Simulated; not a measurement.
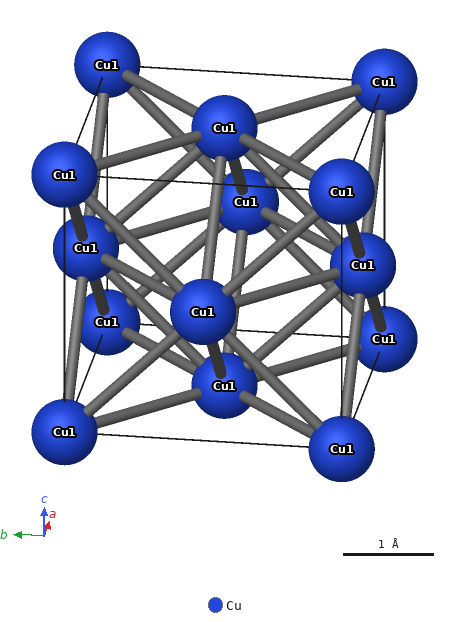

Fig. 1: The structure as given in the input (ball-and-stick view of the cell 4 times as large as that of the calculation, set on its symmetry axes, seen at an oblique angle; atoms are numbered from 1 in the order of the input).

**Single-point calculation, with input and output: Cu**

System: Cu (Fm-3m, 1 atom in the cell).
Method: DFT, PBE, PAW with the program's default frozen-core files, scalar-relativistic, no spin polarisation.

Its volume is 0.65 times that of the source entry. It belongs to a series of runs on one base structure; here: volume scaled by 0.65, PAW files, partial_waves polarizable. Figures and captions count atoms from 1; the log counts them from 0 in places.

The input:
```yaml
crystal:
  lattice:
    - [0.0, 1.5724849656, 1.5724849656]
    - [1.5724849656, 0.0, 1.5724849656]
    - [1.5724849656, 1.5724849656, 0.0]
  atoms:
    - { symbol: Cu, position: [0.0, 0.0, 0.0] }
kpoints:
  mp_grid: { grid: [18, 18, 18] }
scf:
  occupations: { method: fermi_dirac, width: 0.05 }
hamiltonian:
  xc: pbe
  pseudopotentials: { kind: paw, partial_waves: polarizable }
output:
  forces: true
  stress: true
  eigenvalues: true
  write_density: true
  write_potential: true
  elf: true
  volumetric_format: npy
```

Run on 1 thread of Arm Neoverse V2, 112 GiB of memory available, shared host.

Launched with:
```bash
dft run input.yaml --threads 1 --pin off --max-ram 2048MiB --backend cpu --events-out ev --progress --plain --runs-dir out
```

The program's output:
```
Engine: dft, aarch64-unknown-linux-gnu
Pseudopotentials: kind: paw
Pseudopotential: Cu, paw, valence charge 19, recommended cutoff 420 eV (normal), Cu.paw
Functional definition: PBE
  parameter kappa = 0.804
  parameter beta = 0.06672455060314922
  exchange = pbe_x(kappa = kappa, mu = beta*pi^2/3)
  correlation = pbe_c(beta = beta)
Crystal: 1 atoms, lattice volume = 7.777 Å³
Basis set: ecut = 420 eV, 169 PW (Γ), exchange–correlation on 30×30×30 points (8 copies of the dense FFT grid, shifted against one another)
Bands: 14, of which v1, the nominal top of the filled ones, is band 10 counted from 1 (9 counted from 0)
Symmetry: 48 space group operations
Space group: Fm-3m (ITA 225), of the structure as read, at distance tolerance 2.0e-5 Å
k-points: 195 of 5832
Non-local potential: Cu, projectors of the file, l = 0: 3, l = 1: 2, l = 2: 3, l = 3: 1
PAW form: soft (Blöchl's): semilocal exchange-correlation on the pseudo side does not see the compensation charge
PAW one-centre angular grid: Cu, 590 points (default); XC on 64 Gauss nodes
Initial density: superposition of atomic densities (neutral atoms: chi_scale 0, normalization atom), corrected by the library's trained network
Initial wavefunctions: pseudopotential atomic-orbital guess
Functional: x = pbe(κ = 0.804, μ = 0.2195149727645171), c = pbe(β = 0.06672455060314922)
Partial waves of Cu: polarizable
SCF iter   1: F=—  HF=-6623.669206 eV  |F-HF|=—  |Δ(HF+E_count)|=         —  Δρ=5.24e-3  dr2=1.12e-3  ethr=1.77e-3  ⟨swp⟩=5.6  Hψ=14555  notcnv=0
preconditioner: auto → none  [metal: Δε(μ)=0.062 eV  Ē_g=22.866 eV  σ=0.050 eV  W_gap=0.29  n_scr=0 (ndim 8)  ℏωp=44.2 eV  f_vac=0.000  D(μ)=0.25/eV (n_scr^D=0)]
SCF iter   2: F=—  HF=-6623.669552 eV  |F-HF|=—  |Δ(HF+E_count)|=   3.46e-4  Δρ=6.36e-3  dr2=1.48e-3  ethr=5.88e-6  ⟨swp⟩=2.2  Hψ=6303  notcnv=0  defer=39
SCF iter   3: F=—  HF=-6623.669084 eV  |F-HF|=—  |Δ(HF+E_count)|=   4.68e-4  Δρ=6.43e-4  dr2=9.63e-6  ethr=5.88e-6  ⟨swp⟩=2.1  Hψ=4218  notcnv=0  defer=39
SCF iter   4: F=—  HF=-6623.669124 eV  |F-HF|=—  |Δ(HF+E_count)|=   3.97e-5  Δρ=5.30e-4  dr2=1.10e-5  ethr=5.07e-8  ⟨swp⟩=2.0  Hψ=4332  notcnv=0  defer=39
SCF iter   5: F=—  HF=-6623.669122 eV  |F-HF|=—  |Δ(HF+E_count)|=   1.65e-6  Δρ=3.45e-4  dr2=4.64e-6  ethr=5.07e-8  ⟨swp⟩=1.0  Hψ=2670  notcnv=0  defer=39
SCF iter   6: F=-6623.669121 eV  HF=-6623.669121 eV  |F-HF|=1.71e-9  |Δ(HF+E_count)|=   1.11e-6  Δρ=3.87e-6  dr2=3.23e-10  ethr=5.26e-10  ⟨swp⟩=6.9  Hψ=16842  notcnv=0
SCF 1 converged in 6 iterations: F = -6623.669121 eV  dr2 = 3.23e-10
  greatest PAW one-centre occupation: 1.000 electrons in one spin orbital (limit 2), on the Cu atom at site 0 (counted from 0), in its partial waves of l = 0
SCF converged after 6 iterations
Free energy (F): -6623.669121 eV
Harris-Foulkes:  -6623.669121 eV  (|F-HF|=1.71e-9)
Internal energy: -6623.667065 eV  (E = F + TS)
E sigma→0 (E₀):  -6623.668093 eV
Entropy (-TS):   -0.002056 eV (-2.056 meV/atom)
Fermi energy:    28.125277 eV
--- Per-component energies (eV) ---
  E_band       = -174.651937
  E_kinetic    = 308.095408
  E_local      = -3252.376442  (includes V_loc(G=0)·N_el)
  E_nonlocal   = 390.198815
  E_hartree    = 1473.805286
  E_xc         = -93.876662
  E_vxc        = -121.456927  (∫ρ·V_xc dr)
  E_paw        = -1660.390020  (= ΣΔE_a)
  E_vpaw       = -446.724643  (= ΣTr[D̂ρ^β])
  E_aug_tail   = 0.000252  (compensation charges beyond the density's cutoff)
  E_ewald      = -3789.123703
  E_smearing   = -0.002056  (= −TS)
  E_closure    = -0.000000  (closes the sum)
  Σ components = -6623.669121   (vs F -6623.669121, Δ=0.00e0)
--- Forces (eV/Å), atoms counted from 1 ---
  atom   1  Cu    -0.00000000     0.00000000    -0.00000000
  max |Σ_I F_I| component: 4.11e-32 eV/Å
--- Stress (GPa, compression-positive) ---
      176.068091       0.000000       0.000000
        0.000000     176.068091      -0.000000
        0.000000       0.000000     176.068091
  P = ⅓ Tr σ = 176.0681 GPa (1760.681 kbar)
--- Band table (eV; the first three rows and the last of 195) ---
  k-point 0: bands = ["-85.9498", "-43.0425", "-43.0425", "-43.0425", "14.8748", "23.2473", "23.2473", "23.2473", "24.8359", "24.8359", "53.7712", "59.7091", "59.7091", "59.7091"]
  k-point 1: bands = ["-85.9469", "-43.0580", "-43.0446", "-43.0446", "15.0287", "23.1980", "23.2875", "23.2875", "24.8175", "24.8175", "53.5086", "57.8284", "59.4411", "59.4411"]
  k-point 2: bands = ["-85.9386", "-43.1027", "-43.0506", "-43.0506", "15.4823", "23.0644", "23.3916", "23.3916", "24.7787", "24.7787", "52.0758", "55.8410", "58.8891", "58.8891"]
  k-point 194: bands = ["-85.8241", "-43.3992", "-43.3485", "-43.2318", "20.9705", "21.9051", "22.6479", "24.7625", "26.2035", "35.1720", "37.2470", "38.7320", "41.3362", "60.9860"]
```

File rho_z.tsv:
```
# z_ang	rho[e/angstrom^3]
# format = dft-planar-average/11
# lattice	0.000000000	1.572484966	1.572484966
# lattice	1.572484966	0.000000000	1.572484966
# lattice	1.572484966	1.572484966	0.000000000
# sites	1
# site	29	0.000000000	0.000000000	0.000000000
0.000000	6.233264e0
0.148255	5.535156e0
0.296511	3.955227e0
0.444766	2.417255e0
0.593021	1.391505e0
0.741277	8.416440e-1
0.889532	5.830609e-1
1.037787	4.837336e-1
1.186042	4.837336e-1
1.334298	5.830609e-1
1.482553	8.416440e-1
1.630808	1.391505e0
1.779064	2.417255e0
1.927319	3.955227e0
2.075574	5.535156e0
```

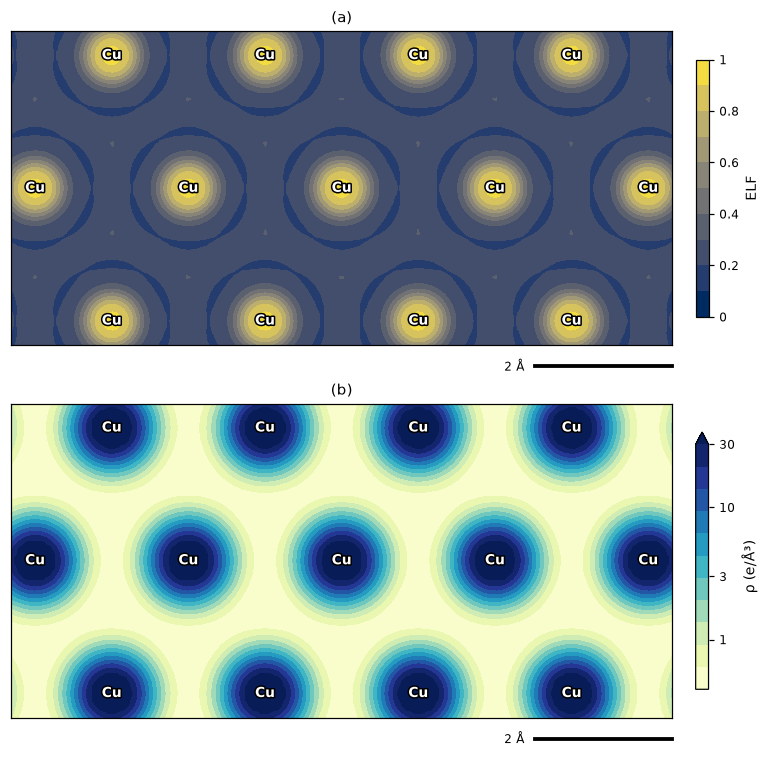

Fig. 2: (a) electron localisation function; (b) valence electron density on the (111) plane of the conventional cell. Atoms in the plane: Cu. Cu–Cu (2.22 Å): ρ is about 0.52 e/Å³ halfway; the ELF is about 0.20 at the midpoint; no shared electron pair. Away from the nuclei the density in this plane falls to 0.42 e/Å³ at its lowest. The strong features right at Cu lie inside the PAW spheres (semicore, d or f shells) and say nothing about bonding. Core electrons are frozen (PAW), so the fields are smoothed inside the atomic spheres.

Summary:

- outcome: converged
- space group (tolerance 0.01 Å): Fm-3m (225)
- electrons treated: 19
- free energy: −6623.6691 eV
- Fermi energy: 28.125 eV
- pressure: 176.07 GPa
- largest force (length of the vector): under 0.001 eV/Å
- wall time: 2 s
- peak memory: 0.31 GiB

Notes:

The cell is under a pressure of 176 GPa at this level, so it is not at its equilibrium volume.
